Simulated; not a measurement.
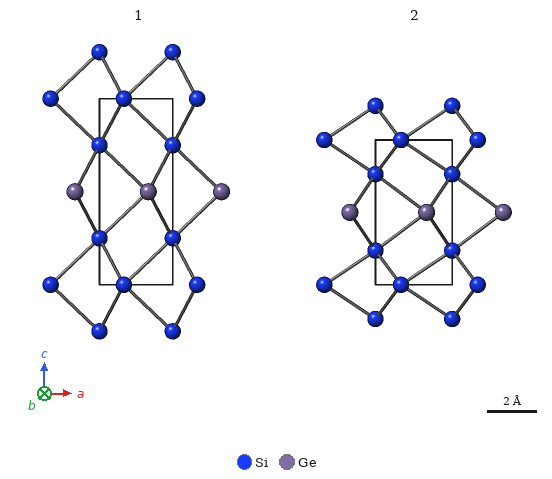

Two geometries of solid Si3Ge (a generated structure, set up in P-6m2) (coarse preliminary run), drawn at one scale. One is the start of a relaxation, the other its converged end. Style: ball-and-stick. Shown: the cell of the calculation, along the b axis.

All numbers below come from an electronic-structure code, DFT PBE, scalar-relativistic, plane waves, PAW. Settings: plane-wave cutoff 420 eV; k-point mesh 6 × 6 × 2; occupations gaussian; smearing width 0.1 eV; no spin polarisation; cell and atoms relaxed; force threshold 0.04 eV/Å; at most 70 steps.

Question: Which one is relaxed?

Answer: Structure 2 is the relaxed one. The energy falls by 341 meV per atom in 8 accepted moves (11 points after the start). The largest force component goes from 0.7 to 0.0089 eV/Å. The pressure goes from −10.12 to −0.03 GPa. The line search rejected the trial steps at points 6, 8 of the run, counted from 0. At 1 point the geometry stayed and the basis and grid were re-selected for the new cell (energy shift of less than 0.05 meV per atom at most each time). The largest moves relative to the cell, 0.084 Å, are those of Si atoms. Ge stays in place. Cell: a = b 3.483 → 3.648 Å (+4.7 %), c 7.663 → 5.961 Å (−22.2 %). Volume −14.7 %. Among the contacts that change: Si–Si 3.832 → 2.813 Å, Si–Si 2.777 → 2.532 Å, Ge–Si 2.777 → 2.629 Å. Bond angles that change, for instance: Si–Si–Si 87.2° → 67.5°, Si–Si–Si 77.7° → 92.1°, Si–Ge–Si 87.2° → 73.6°. The space group stays P-6m2 (No. 187).

Limits of the set-up: the k-point mesh may be coarse for a cell with partly filled bands.

Cost: the PBE cell relaxation behind this (4 atoms in its input) took 29 s of wall time on one thread of Arm Neoverse V1, with a peak memory of 0.33 GiB. Launch command: `dft run input.yaml --threads 1 --pin off --max-ram 2048MiB --backend cpu --events-out ev --progress --plain --runs-dir out`. The host was shared, and the program was a development build.
